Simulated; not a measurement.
# C₂H₄···CH₃F (SMILES C=C.CF): what the fields show

Input file:

```
crystal:
  periodic: [false, false, false]
  atoms:
    - {symbol: C, position_ang: [-0.521837, -0.733192, -1.507732]}
    - {symbol: C, position_ang: [0.253583, 0.321867, -1.700016]}
    - {symbol: H, position_ang: [-0.115400, -1.737903, -1.461397]}
    - {symbol: H, position_ang: [-1.596456, -0.637252, -1.394206]}
    - {symbol: H, position_ang: [-0.153569, 1.326043, -1.751903]}
    - {symbol: H, position_ang: [1.327477, 0.225212, -1.819449]}
    - {symbol: C, position_ang: [0.156407, 0.239291, 1.867729]}
    - {symbol: F, position_ang: [0.263087, 0.417698, 3.230014]}
    - {symbol: H, position_ang: [0.989131, 0.743495, 1.372913]}
    - {symbol: H, position_ang: [-0.788684, 0.663225, 1.522680]}
    - {symbol: H, position_ang: [0.186263, -0.828483, 1.641466]}
basis:
  gaussian: {orbitals: "def2-TZVPPD.json"}
hamiltonian: {xc: pbe0, dispersion: d4}
output: {orbitals: {seedname: orbitals}}
```

Run with:

```sh
dft run in.yaml --threads 4 --pin off --events-out ev --progress --plain --max-ram 9574MiB
```

Geometry: PBE0-D4/def2-TZVP.

Computed with RKS PBE0-D4/def2-TZVPPD.

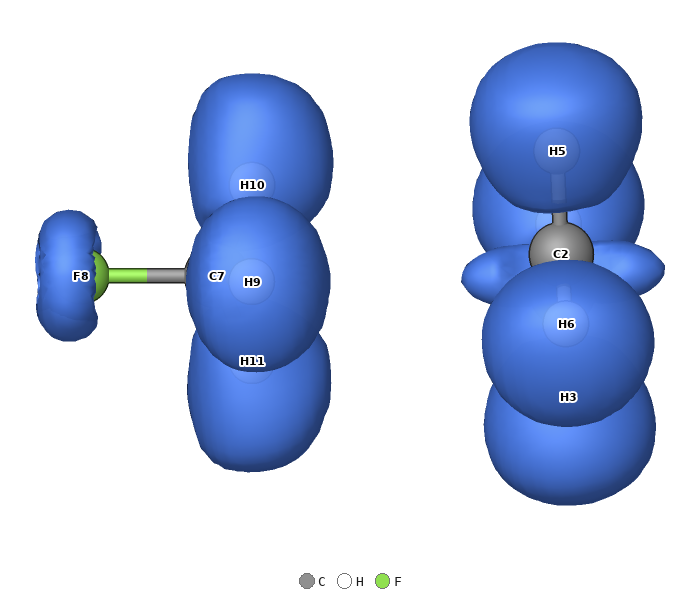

Figure 1. Isosurface of the electron localisation function at 0.85 (blue), seen from one side. Core shells and regions of very low density are left out.

> Identify the bonds, lone pairs and shells in this picture.

The surface consists of one region between bonded C–C atoms (shared pairs), seven regions around hydrogen nuclei and one region wrapped around F (its lone pairs, merged into a ring or cap).


C2···C7 (3.57 Å): the ELF dips to about 0 between them (a weak contact between the two molecules). C–C (1.32 Å): the ELF peaks at about 0.95 between the atoms (a short, multiple covalent bond).

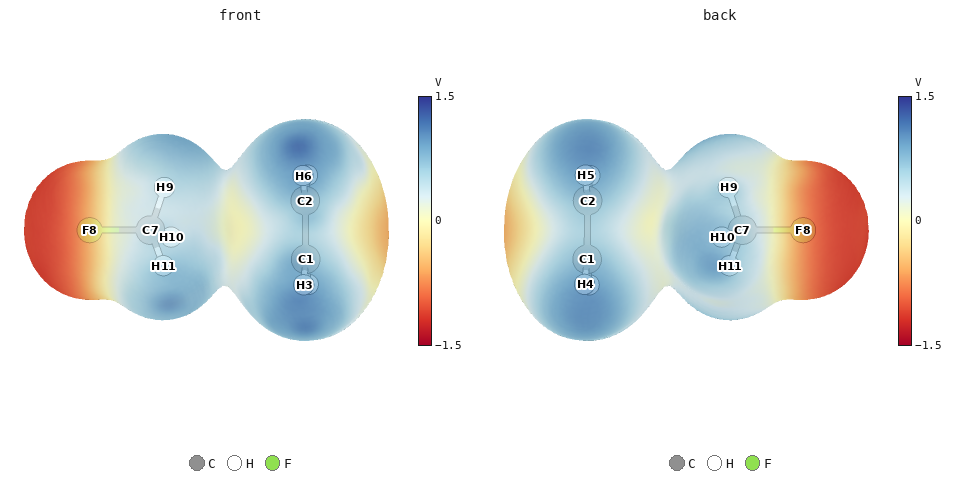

Figure 2. The electrostatic potential painted on the density surface at 0.002 e/bohr³, seen from the front and from behind; the colour scale runs from red (negative) to blue (positive).

> Describe the electrostatic potential map.

The most negative region (about −1.1 V, or −25 kcal/mol for a unit charge) lies over F8, the most positive (about +1.1 V, or +25 kcal/mol for a unit charge) over H3, H6 and H11.

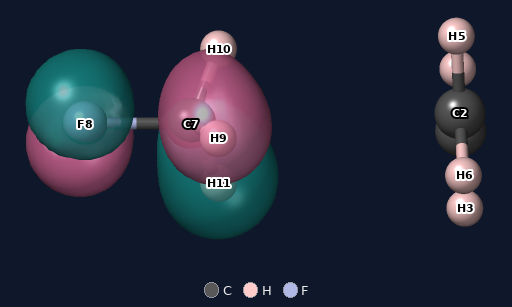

Figure 3. The HOMO−1 at ±0.15 Å⁻³ᐟ² (teal and pink are the two phases), seen from one side.

> Describe this orbital and give its energy.

By Hirshfeld shares it lies mainly on F8 (about 50 %), C7 (about 25 %), H11 (about 15 %) and H9 (about 10 %). Its energy is −9.72 eV.

The PBE0-D4/def2-TZVPPD run behind this (11 atoms in its input) took 2 s on 4 threads of Intel Xeon Platinum 8488C. The host was shared, so the time is rough. The program was a development build.
